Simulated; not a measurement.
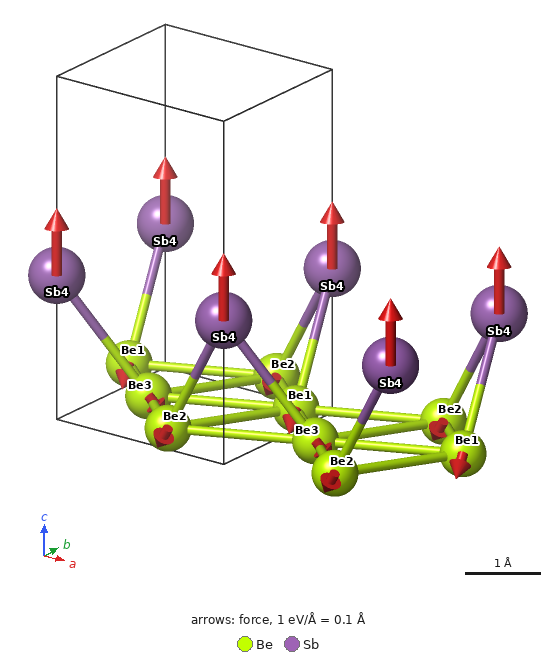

Starting geometry of crystalline Be₃Sb (built on the random type) (coarse preliminary run) with the computed forces as red arrows. The picture is a ball-and-stick view of the cell of the calculation, repeated 2 × 1 × 1 with one cell outlined, seen slightly off an axis.

Case: random cell with space group P31m (No. 157).

The calculation used DFT PBE, scalar-relativistic, plane waves, PAW.

Input file:
```yaml
crystal:
  lattice:
    - [3.7090864629, 0.0, 0.0]
    - [-1.8545432315, 3.2121631017, 0.0]
    - [0.0, 0.0, 4.6822992651]
  atoms:
    - { symbol: Be, position: [0.0, 0.6666666667, 0.061700978] }
    - { symbol: Be, position: [0.6666666667, 0.0, 0.061700978] }
    - { symbol: Be, position: [0.3333333333, 0.3333333333, 0.061700978] }
    - { symbol: Sb, position: [0.0, 0.0, 0.419845943] }
basis:
  ecutwfc: 420
kpoints:
  mp_grid: { grid: [6, 6, 4] }
hamiltonian:
  xc: pbe
scf:
  occupations: { method: gaussian, width: 0.1 }
  lower_state_search: "off"
output:
  forces: true
  stress: true
  eigenvalues: true
relax:
  adjacent_minimum: "off"
  f_tol: 0.04
  max_steps: 70
  cell: { stress_tol: 0.4 }
```

Run as
```bash
dft run input.yaml --threads 1 --pin off --max-ram 2560MiB --backend cpu --events-out ev --progress --plain --runs-dir out
```

Q: Is this structure relaxed? If not, where do the atoms go?

A: It isn't relaxed: the largest force vector, on Sb4, is 9.18 eV/Å. The atoms end up moving mostly along the starting forces (cosine between the two patterns 0.95). The atom that moves furthest relative to the cell is Sb4 (0.52 Å along +c). Largest moves by element: Sb 0.52 Å, Be 0.17 Å. The drawn cell changes as follows: a = b 3.709 → 3.677 Å (−0.9 %), c 4.682 → 4.960 Å (+5.9 %); the volume changes by +4.1 %. Among the contacts that change: Be1–Sb4 2.083 → 2.767 Å, Be1–Sb4 (another image) 3.250 → 2.779 Å, Be1–Be2 2.141 → 2.110 Å, Be1–Be2 (another image) 2.141 → 2.148 Å. The space group, which depends on the tolerance, stays P31m (No. 157). After 6 accepted moves (7 points after the start) the energy has fallen by 586 meV per atom. The largest force component goes from 9.2 to 0.023 eV/Å. Pressure: 23.16 GPa at the start and 0.14 GPa at the end. The SCF was repeated once at an unchanged geometry on a basis and grid sized afresh for the cell, which shifted the energy by 0.1 meV per atom at most.

The PBE cell relaxation behind this (4 atoms in its input) took 9.9 s of wall time on one thread of Intel Xeon 6975P-C (Granite Rapids), with a peak memory of 0.37 GiB. The host was shared with other jobs. The program was a development build.
